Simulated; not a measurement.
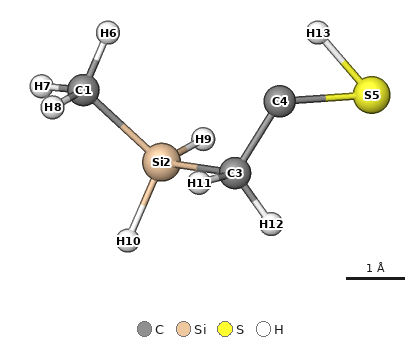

**Figure 1.** The input geometry (ball-and-stick view, seen at a tilt; atoms are numbered from 1 in the order of the input).

**Molecular dynamics, with input and output: C3H8SSi (part 1 of 3)**

System: C3H8SSi.
Method: RHF/cc-pVDZ.

It belongs to a series of runs on one base structure; here: dynamics from the highest image of the converged band. Figures and captions count atoms from 1; the log counts them from 0 in places.

**Log**
```
Engine: dft, x86_64-unknown-linux-gnu
Functional definition: HF
  exchange = exact_x
  correlation = 0
1297 factors; integrals over basis functions are off by at most 3.7e-4 eV
mean field evaluation 1: about -21890.9414 eV, gradient 2.8e1 eV
mean field evaluation 2: about -21891.0693 eV, gradient 2.8e1 eV
mean field evaluation 4: about -21893.6752 eV, gradient 3.6e0 eV
mean field evaluation 8: about -21893.7441 eV, gradient 1.9e-1 eV
mean field -21893.74456243 eV, -804.5802725564 hartree, gradient 2.8e-5 eV, S^2 0.000000; 0 other end points of the search recorded, 0 dependent functions left out
the calculation of the forces begins
reference -21893.74456243 eV, -804.5802725564 hartree; 28, 28 occupied and 90, 90 virtual orbitals, 1297 factors
md step     0: t =     0.00 fs  T =   300.0 K  F+E_penalty+E_count = -21893.74456243 eV  E_kin = 0.426558 eV  conserved = -21893.31800444 eV  (42 SCF iters)
these checks for a lower state are left out or cut short: starts, cluster_reference, orbital_swaps, neighbouring_geometries, increment
1297 factors; integrals over basis functions are off by at most 3.7e-4 eV
mean field evaluation 16: about -21893.7352 eV, gradient 5.5e-4 eV
mean field -21893.73520005 eV, -804.5799284952 hartree, gradient 2.1e-5 eV, S^2 0.000000; 0 other end points of the search recorded, 0 dependent functions left out
the calculation of the forces begins
reference -21893.73520005 eV, -804.5799284952 hartree; 28, 28 occupied and 90, 90 virtual orbitals, 1297 factors
md step     1: t =     0.50 fs  T =   293.6 K  F+E_penalty+E_count = -21893.73520005 eV  E_kin = 0.417435 eV  conserved = -21893.31776484 eV  (43 SCF iters)
[... from here on the SCF iterations and repeated set-up lines of each step are left out, up to the last step ...]
md step     2: t =     1.00 fs  T =   276.2 K  F+E_penalty+E_count = -21893.70997693 eV  E_kin = 0.392733 eV  conserved = -21893.31724350 eV  (43 SCF iters)
md step     3: t =     1.50 fs  T =   253.4 K  F+E_penalty+E_count = -21893.67695167 eV  E_kin = 0.360343 eV  conserved = -21893.31660873 eV  (43 SCF iters)
md step     4: t =     2.00 fs  T =   232.1 K  F+E_penalty+E_count = -21893.64607925 eV  E_kin = 0.330051 eV  conserved = -21893.31602816 eV  (42 SCF iters)
md step     5: t =     2.50 fs  T =   218.7 K  F+E_penalty+E_count = -21893.62656096 eV  E_kin = 0.310935 eV  conserved = -21893.31562610 eV  (42 SCF iters)
md step     6: t =     3.00 fs  T =   217.6 K  F+E_penalty+E_count = -21893.62485276 eV  E_kin = 0.309394 eV  conserved = -21893.31545864 eV  (41 SCF iters)
md step     7: t =     3.50 fs  T =   230.9 K  F+E_penalty+E_count = -21893.64375975 eV  E_kin = 0.328251 eV  conserved = -21893.31550858 eV  (42 SCF iters)
md step     8: t =     4.00 fs  T =   258.1 K  F+E_penalty+E_count = -21893.68270366 eV  E_kin = 0.366998 eV  conserved = -21893.31570535 eV  (40 SCF iters)
md step     9: t =     4.50 fs  T =   297.4 K  F+E_penalty+E_count = -21893.73887738 eV  E_kin = 0.422923 eV  conserved = -21893.31595474 eV  (41 SCF iters)
md step    10: t =     5.00 fs  T =   346.5 K  F+E_penalty+E_count = -21893.80882606 eV  E_kin = 0.492663 eV  conserved = -21893.31616303 eV  (40 SCF iters)
md step    11: t =     5.50 fs  T =   403.6 K  F+E_penalty+E_count = -21893.89005023 eV  E_kin = 0.573798 eV  conserved = -21893.31625198 eV  (38 SCF iters)
md step    12: t =     6.00 fs  T =   468.5 K  F+E_penalty+E_count = -21893.98231927 eV  E_kin = 0.666138 eV  conserved = -21893.31618140 eV  (40 SCF iters)
md step    13: t =     6.50 fs  T =   543.1 K  F+E_penalty+E_count = -21894.08826961 eV  E_kin = 0.772279 eV  conserved = -21893.31599023 eV  (40 SCF iters)
md step    14: t =     7.00 fs  T =   630.7 K  F+E_penalty+E_count = -21894.21262822 eV  E_kin = 0.896791 eV  conserved = -21893.31583716 eV  (39 SCF iters)
md step    15: t =     7.50 fs  T =   733.9 K  F+E_penalty+E_count = -21894.35953560 eV  E_kin = 1.043561 eV  conserved = -21893.31597507 eV  (40 SCF iters)
md step    16: t =     8.00 fs  T =   852.3 K  F+E_penalty+E_count = -21894.52850382 eV  E_kin = 1.211888 eV  conserved = -21893.31661608 eV  (40 SCF iters)
md step    17: t =     8.50 fs  T =   980.0 K  F+E_penalty+E_count = -21894.71112286 eV  E_kin = 1.393364 eV  conserved = -21893.31775868 eV  (41 SCF iters)
md step    18: t =     9.00 fs  T =  1105.5 K  F+E_penalty+E_count = -21894.89106550 eV  E_kin = 1.571928 eV  conserved = -21893.31913791 eV  (40 SCF iters)
md step    19: t =     9.50 fs  T =  1215.1 K  F+E_penalty+E_count = -21895.04809313 eV  E_kin = 1.727732 eV  conserved = -21893.32036110 eV  (40 SCF iters)
md step    20: t =    10.00 fs  T =  1296.2 K  F+E_penalty+E_count = -21895.16405510 eV  E_kin = 1.842944 eV  conserved = -21893.32111113 eV  (43 SCF iters)
md step    21: t =    10.50 fs  T =  1340.9 K  F+E_penalty+E_count = -21895.22785278 eV  E_kin = 1.906591 eV  conserved = -21893.32126174 eV  (40 SCF iters)
md step    22: t =    11.00 fs  T =  1348.0 K  F+E_penalty+E_count = -21895.23754066 eV  E_kin = 1.916669 eV  conserved = -21893.32087167 eV  (39 SCF iters)
md step    23: t =    11.50 fs  T =  1321.8 K  F+E_penalty+E_count = -21895.19952145 eV  E_kin = 1.879401 eV  conserved = -21893.32012087 eV  (39 SCF iters)
md step    24: t =    12.00 fs  T =  1270.5 K  F+E_penalty+E_count = -21895.12578206 eV  E_kin = 1.806544 eV  conserved = -21893.31923814 eV  (40 SCF iters)
md step    25: t =    12.50 fs  T =  1204.0 K  F+E_penalty+E_count = -21895.03031683 eV  E_kin = 1.711880 eV  conserved = -21893.31843717 eV  (39 SCF iters)
md step    26: t =    13.00 fs  T =  1130.8 K  F+E_penalty+E_count = -21894.92577299 eV  E_kin = 1.607909 eV  conserved = -21893.31786370 eV  (37 SCF iters)
md step    27: t =    13.50 fs  T =  1057.5 K  F+E_penalty+E_count = -21894.82114824 eV  E_kin = 1.503578 eV  conserved = -21893.31757025 eV  (37 SCF iters)
md step    28: t =    14.00 fs  T =   987.0 K  F+E_penalty+E_count = -21894.72096226 eV  E_kin = 1.403440 eV  conserved = -21893.31752176 eV  (37 SCF iters)
md step    29: t =    14.50 fs  T =   920.0 K  F+E_penalty+E_count = -21894.62580323 eV  E_kin = 1.308173 eV  conserved = -21893.31762977 eV  (38 SCF iters)
md step    30: t =    15.00 fs  T =   855.2 K  F+E_penalty+E_count = -21894.53375479 eV  E_kin = 1.215970 eV  conserved = -21893.31778463 eV  (38 SCF iters)
md step    31: t =    15.50 fs  T =   790.7 K  F+E_penalty+E_count = -21894.44219262 eV  E_kin = 1.124319 eV  conserved = -21893.31787316 eV  (38 SCF iters)
md step    32: t =    16.00 fs  T =   725.7 K  F+E_penalty+E_count = -21894.34962604 eV  E_kin = 1.031833 eV  conserved = -21893.31779308 eV  (39 SCF iters)
md step    33: t =    16.50 fs  T =   661.0 K  F+E_penalty+E_count = -21894.25729641 eV  E_kin = 0.939810 eV  conserved = -21893.31748661 eV  (39 SCF iters)
md step    34: t =    17.00 fs  T =   599.9 K  F+E_penalty+E_count = -21894.16996500 eV  E_kin = 0.852963 eV  conserved = -21893.31700197 eV  (40 SCF iters)
md step    35: t =    17.50 fs  T =   547.5 K  F+E_penalty+E_count = -21894.09500906 eV  E_kin = 0.778473 eV  conserved = -21893.31653573 eV  (40 SCF iters)
md step    36: t =    18.00 fs  T =   508.5 K  F+E_penalty+E_count = -21894.03932507 eV  E_kin = 0.722950 eV  conserved = -21893.31637533 eV  (40 SCF iters)
md step    37: t =    18.50 fs  T =   484.1 K  F+E_penalty+E_count = -21894.00501783 eV  E_kin = 0.688296 eV  conserved = -21893.31672232 eV  (41 SCF iters)
md step    38: t =    19.00 fs  T =   470.5 K  F+E_penalty+E_count = -21893.98652824 eV  E_kin = 0.669021 eV  conserved = -21893.31750696 eV  (41 SCF iters)
md step    39: t =    19.50 fs  T =   459.6 K  F+E_penalty+E_count = -21893.97184328 eV  E_kin = 0.653476 eV  conserved = -21893.31836716 eV  (40 SCF iters)
md step    40: t =    20.00 fs  T =   442.5 K  F+E_penalty+E_count = -21893.94803630 eV  E_kin = 0.629211 eV  conserved = -21893.31882558 eV  (38 SCF iters)
md step    41: t =    20.50 fs  T =   414.9 K  F+E_penalty+E_count = -21893.90848729 eV  E_kin = 0.589944 eV  conserved = -21893.31854306 eV  (41 SCF iters)
md step    42: t =    21.00 fs  T =   380.1 K  F+E_penalty+E_count = -21893.85795271 eV  E_kin = 0.540440 eV  conserved = -21893.31751268 eV  (46 SCF iters)
md step    43: t =    21.50 fs  T =   349.1 K  F+E_penalty+E_count = -21893.81251416 eV  E_kin = 0.496396 eV  conserved = -21893.31611777 eV  (40 SCF iters)
md step    44: t =    22.00 fs  T =   336.6 K  F+E_penalty+E_count = -21893.79362379 eV  E_kin = 0.478637 eV  conserved = -21893.31498686 eV  (40 SCF iters)
md step    45: t =    22.50 fs  T =   354.4 K  F+E_penalty+E_count = -21893.81858979 eV  E_kin = 0.503935 eV  conserved = -21893.31465523 eV  (39 SCF iters)
md step    46: t =    23.00 fs  T =   406.0 K  F+E_penalty+E_count = -21893.89256491 eV  E_kin = 0.577322 eV  conserved = -21893.31524329 eV  (40 SCF iters)
md step    47: t =    23.50 fs  T =   485.5 K  F+E_penalty+E_count = -21894.00668680 eV  E_kin = 0.690261 eV  conserved = -21893.31642607 eV  (40 SCF iters)
md step    48: t =    24.00 fs  T =   580.3 K  F+E_penalty+E_count = -21894.14282243 eV  E_kin = 0.825119 eV  conserved = -21893.31770393 eV  (39 SCF iters)
md step    49: t =    24.50 fs  T =   676.8 K  F+E_penalty+E_count = -21894.28105828 eV  E_kin = 0.962354 eV  conserved = -21893.31870476 eV  (38 SCF iters)
md step    50: t =    25.00 fs  T =   763.9 K  F+E_penalty+E_count = -21894.40550866 eV  E_kin = 1.086214 eV  conserved = -21893.31929418 eV  (38 SCF iters)
md step    51: t =    25.50 fs  T =   834.9 K  F+E_penalty+E_count = -21894.50666932 eV  E_kin = 1.187167 eV  conserved = -21893.31950236 eV  (37 SCF iters)
md step    52: t =    26.00 fs  T =   887.4 K  F+E_penalty+E_count = -21894.58122431 eV  E_kin = 1.261823 eV  conserved = -21893.31940158 eV  (37 SCF iters)
md step    53: t =    26.50 fs  T =   922.7 K  F+E_penalty+E_count = -21894.63105125 eV  E_kin = 1.312014 eV  conserved = -21893.31903721 eV  (36 SCF iters)
md step    54: t =    27.00 fs  T =   945.3 K  F+E_penalty+E_count = -21894.66246081 eV  E_kin = 1.344020 eV  conserved = -21893.31844045 eV  (33 SCF iters)
md step    55: t =    27.50 fs  T =   962.0 K  F+E_penalty+E_count = -21894.68549822 eV  E_kin = 1.367797 eV  conserved = -21893.31770145 eV  (35 SCF iters)
md step    56: t =    28.00 fs  T =   981.3 K  F+E_penalty+E_count = -21894.71230152 eV  E_kin = 1.395275 eV  conserved = -21893.31702613 eV  (37 SCF iters)
md step    57: t =    28.50 fs  T =  1010.7 K  F+E_penalty+E_count = -21894.75378433 eV  E_kin = 1.437091 eV  conserved = -21893.31669306 eV  (38 SCF iters)
md step    58: t =    29.00 fs  T =  1053.9 K  F+E_penalty+E_count = -21894.81539910 eV  E_kin = 1.498507 eV  conserved = -21893.31689251 eV  (38 SCF iters)
md step    59: t =    29.50 fs  T =  1108.9 K  F+E_penalty+E_count = -21894.89434070 eV  E_kin = 1.576766 eV  conserved = -21893.31757510 eV  (38 SCF iters)
md step    60: t =    30.00 fs  T =  1168.8 K  F+E_penalty+E_count = -21894.98032960 eV  E_kin = 1.661863 eV  conserved = -21893.31846673 eV  (37 SCF iters)
md step    61: t =    30.50 fs  T =  1224.1 K  F+E_penalty+E_count = -21895.05973709 eV  E_kin = 1.740493 eV  conserved = -21893.31924382 eV  (38 SCF iters)
md step    62: t =    31.00 fs  T =  1266.5 K  F+E_penalty+E_count = -21895.12049499 eV  E_kin = 1.800780 eV  conserved = -21893.31971488 eV  (38 SCF iters)
md step    63: t =    31.50 fs  T =  1290.7 K  F+E_penalty+E_count = -21895.15510328 eV  E_kin = 1.835224 eV  conserved = -21893.31987934 eV  (37 SCF iters)
md step    64: t =    32.00 fs  T =  1294.7 K  F+E_penalty+E_count = -21895.16077060 eV  E_kin = 1.840903 eV  conserved = -21893.31986737 eV  (37 SCF iters)
md step    65: t =    32.50 fs  T =  1278.4 K  F+E_penalty+E_count = -21895.13750952 eV  E_kin = 1.817681 eV  conserved = -21893.31982809 eV  (37 SCF iters)
md step    66: t =    33.00 fs  T =  1242.1 K  F+E_penalty+E_count = -21895.08586152 eV  E_kin = 1.766033 eV  conserved = -21893.31982804 eV  (36 SCF iters)
md step    67: t =    33.50 fs  T =  1185.8 K  F+E_penalty+E_count = -21895.00582301 eV  E_kin = 1.686019 eV  conserved = -21893.31980407 eV  (39 SCF iters)
md step    68: t =    34.00 fs  T =  1109.9 K  F+E_penalty+E_count = -21894.89770819 eV  E_kin = 1.578108 eV  conserved = -21893.31960009 eV  (37 SCF iters)
md step    69: t =    34.50 fs  T =  1016.5 K  F+E_penalty+E_count = -21894.76441114 eV  E_kin = 1.445330 eV  conserved = -21893.31908161 eV  (37 SCF iters)
md step    70: t =    35.00 fs  T =   910.9 K  F+E_penalty+E_count = -21894.61339838 eV  E_kin = 1.295135 eV  conserved = -21893.31826288 eV  (37 SCF iters)
md step    71: t =    35.50 fs  T =   801.2 K  F+E_penalty+E_count = -21894.45656399 eV  E_kin = 1.139212 eV  conserved = -21893.31735209 eV  (36 SCF iters)
md step    72: t =    36.00 fs  T =   696.7 K  F+E_penalty+E_count = -21894.30726219 eV  E_kin = 0.990608 eV  conserved = -21893.31665391 eV  (38 SCF iters)
md step    73: t =    36.50 fs  T =   604.5 K  F+E_penalty+E_count = -21894.17593647 eV  E_kin = 0.859573 eV  conserved = -21893.31636336 eV  (38 SCF iters)
md step    74: t =    37.00 fs  T =   528.1 K  F+E_penalty+E_count = -21894.06725251 eV  E_kin = 0.750830 eV  conserved = -21893.31642289 eV  (38 SCF iters)
md step    75: t =    37.50 fs  T =   467.1 K  F+E_penalty+E_count = -21893.98078404 eV  E_kin = 0.664201 eV  conserved = -21893.31658306 eV  (38 SCF iters)
md step    76: t =    38.00 fs  T =   420.5 K  F+E_penalty+E_count = -21893.91444721 eV  E_kin = 0.597824 eV  conserved = -21893.31662277 eV  (38 SCF iters)
md step    77: t =    38.50 fs  T =   387.6 K  F+E_penalty+E_count = -21893.86759396 eV  E_kin = 0.551062 eV  conserved = -21893.31653187 eV  (37 SCF iters)
md step    78: t =    39.00 fs  T =   369.0 K  F+E_penalty+E_count = -21893.84118465 eV  E_kin = 0.524697 eV  conserved = -21893.31648728 eV  (38 SCF iters)
md step    79: t =    39.50 fs  T =   364.8 K  F+E_penalty+E_count = -21893.83534396 eV  E_kin = 0.518691 eV  conserved = -21893.31665320 eV  (39 SCF iters)
md step    80: t =    40.00 fs  T =   372.8 K  F+E_penalty+E_count = -21893.84712057 eV  E_kin = 0.530120 eV  conserved = -21893.31700046 eV  (39 SCF iters)
md step    81: t =    40.50 fs  T =   389.4 K  F+E_penalty+E_count = -21893.87101052 eV  E_kin = 0.553693 eV  conserved = -21893.31731767 eV  (39 SCF iters)
md step    82: t =    41.00 fs  T =   411.2 K  F+E_penalty+E_count = -21893.90210537 eV  E_kin = 0.584721 eV  conserved = -21893.31738394 eV  (39 SCF iters)
md step    83: t =    41.50 fs  T =   437.6 K  F+E_penalty+E_count = -21893.93939372 eV  E_kin = 0.622261 eV  conserved = -21893.31713271 eV  (39 SCF iters)
md step    84: t =    42.00 fs  T =   471.3 K  F+E_penalty+E_count = -21893.98679239 eV  E_kin = 0.670105 eV  conserved = -21893.31668754 eV  (40 SCF iters)
md step    85: t =    42.50 fs  T =   516.9 K  F+E_penalty+E_count = -21894.05129819 eV  E_kin = 0.735017 eV  conserved = -21893.31628139 eV  (38 SCF iters)
md step    86: t =    43.00 fs  T =   579.0 K  F+E_penalty+E_count = -21894.13944144 eV  E_kin = 0.823314 eV  conserved = -21893.31612702 eV  (40 SCF iters)
md step    87: t =    43.50 fs  T =   659.5 K  F+E_penalty+E_count = -21894.25396957 eV  E_kin = 0.937649 eV  conserved = -21893.31632033 eV  (39 SCF iters)
md step    88: t =    44.00 fs  T =   756.3 K  F+E_penalty+E_count = -21894.39224171 eV  E_kin = 1.075418 eV  conserved = -21893.31682409 eV  (39 SCF iters)
md step    89: t =    44.50 fs  T =   864.5 K  F+E_penalty+E_count = -21894.54665330 eV  E_kin = 1.229136 eV  conserved = -21893.31751745 eV  (38 SCF iters)
md step    90: t =    45.00 fs  T =   976.3 K  F+E_penalty+E_count = -21894.70638080 eV  E_kin = 1.388114 eV  conserved = -21893.31826652 eV  (37 SCF iters)
md step    91: t =    45.50 fs  T =  1083.4 K  F+E_penalty+E_count = -21894.85942833 eV  E_kin = 1.540465 eV  conserved = -21893.31896334 eV  (37 SCF iters)
md step    92: t =    46.00 fs  T =  1177.9 K  F+E_penalty+E_count = -21894.99436321 eV  E_kin = 1.674835 eV  conserved = -21893.31952842 eV  (38 SCF iters)
md step    93: t =    46.50 fs  T =  1253.1 K  F+E_penalty+E_count = -21895.10166097 eV  E_kin = 1.781762 eV  conserved = -21893.31989861 eV  (37 SCF iters)
md step    94: t =    47.00 fs  T =  1304.5 K  F+E_penalty+E_count = -21895.17482155 eV  E_kin = 1.854802 eV  conserved = -21893.32001965 eV  (38 SCF iters)
md step    95: t =    47.50 fs  T =  1330.3 K  F+E_penalty+E_count = -21895.21132377 eV  E_kin = 1.891464 eV  conserved = -21893.31985997 eV  (37 SCF iters)
md step    96: t =    48.00 fs  T =  1331.9 K  F+E_penalty+E_count = -21895.21317321 eV  E_kin = 1.893728 eV  conserved = -21893.31944474 eV  (38 SCF iters)
md step    97: t =    48.50 fs  T =  1313.5 K  F+E_penalty+E_count = -21895.18649175 eV  E_kin = 1.867599 eV  conserved = -21893.31889286 eV  (37 SCF iters)
md step    98: t =    49.00 fs  T =  1280.9 K  F+E_penalty+E_count = -21895.13961198 eV  E_kin = 1.821201 eV  conserved = -21893.31841100 eV  (37 SCF iters)
md step    99: t =    49.50 fs  T =  1239.0 K  F+E_penalty+E_count = -21895.07986600 eV  E_kin = 1.761667 eV  conserved = -21893.31819928 eV  (38 SCF iters)
md step   100: t =    50.00 fs  T =  1190.1 K  F+E_penalty+E_count = -21895.01053643 eV  E_kin = 1.692226 eV  conserved = -21893.31831073 eV  (38 SCF iters)
md step   101: t =    50.50 fs  T =  1133.3 K  F+E_penalty+E_count = -21894.93004455 eV  E_kin = 1.611457 eV  conserved = -21893.31858788 eV  (38 SCF iters)
md step   102: t =    51.00 fs  T =  1065.9 K  F+E_penalty+E_count = -21894.83427082 eV  E_kin = 1.515513 eV  conserved = -21893.31875740 eV  (38 SCF iters)
md step   103: t =    51.50 fs  T =   986.1 K  F+E_penalty+E_count = -21894.72063583 eV  E_kin = 1.402030 eV  conserved = -21893.31860573 eV  (38 SCF iters)
md step   104: t =    52.00 fs  T =   895.5 K  F+E_penalty+E_count = -21894.59133976 eV  E_kin = 1.273239 eV  conserved = -21893.31810117 eV  (39 SCF iters)
md step   105: t =    52.50 fs  T =   799.3 K  F+E_penalty+E_count = -21894.45391104 eV  E_kin = 1.136518 eV  conserved = -21893.31739343 eV  (38 SCF iters)
md step   106: t =    53.00 fs  T =   704.9 K  F+E_penalty+E_count = -21894.31901914 eV  E_kin = 1.002305 eV  conserved = -21893.31671386 eV  (38 SCF iters)
md step   107: t =    53.50 fs  T =   619.4 K  F+E_penalty+E_count = -21894.19698445 eV  E_kin = 0.880731 eV  conserved = -21893.31625356 eV  (38 SCF iters)
md step   108: t =    54.00 fs  T =   547.7 K  F+E_penalty+E_count = -21894.09484038 eV  E_kin = 0.778757 eV  conserved = -21893.31608297 eV  (38 SCF iters)
md step   109: t =    54.50 fs  T =   491.6 K  F+E_penalty+E_count = -21894.01517324 eV  E_kin = 0.699017 eV  conserved = -21893.31615659 eV  (42 SCF iters)
md step   110: t =    55.00 fs  T =   450.4 K  F+E_penalty+E_count = -21893.95673431 eV  E_kin = 0.640356 eV  conserved = -21893.31637804 eV  (38 SCF iters)
md step   111: t =    55.50 fs  T =   421.4 K  F+E_penalty+E_count = -21893.91590519 eV  E_kin = 0.599243 eV  conserved = -21893.31666254 eV  (38 SCF iters)
md step   112: t =    56.00 fs  T =   401.7 K  F+E_penalty+E_count = -21893.88808456 eV  E_kin = 0.571131 eV  conserved = -21893.31695324 eV  (38 SCF iters)
md step   113: t =    56.50 fs  T =   387.9 K  F+E_penalty+E_count = -21893.86871403 eV  E_kin = 0.551520 eV  conserved = -21893.31719421 eV  (38 SCF iters)
md step   114: t =    57.00 fs  T =   377.7 K  F+E_penalty+E_count = -21893.85427684 eV  E_kin = 0.536978 eV  conserved = -21893.31729852 eV  (38 SCF iters)
md step   115: t =    57.50 fs  T =   370.3 K  F+E_penalty+E_count = -21893.84367018 eV  E_kin = 0.526516 eV  conserved = -21893.31715430 eV  (38 SCF iters)
```

Cost: the run behind this (13 atoms in its input) took 4.8 min of wall time on 2 threads of AMD EPYC 9R14 (Zen 4), with a peak memory of 0.29 GiB. The command was `dft run input.yaml --threads 2 --pin off --max-ram 3072MiB --backend cpu --events-out ev --progress --plain --runs-dir out`. The host was shared, and the program was a development build.
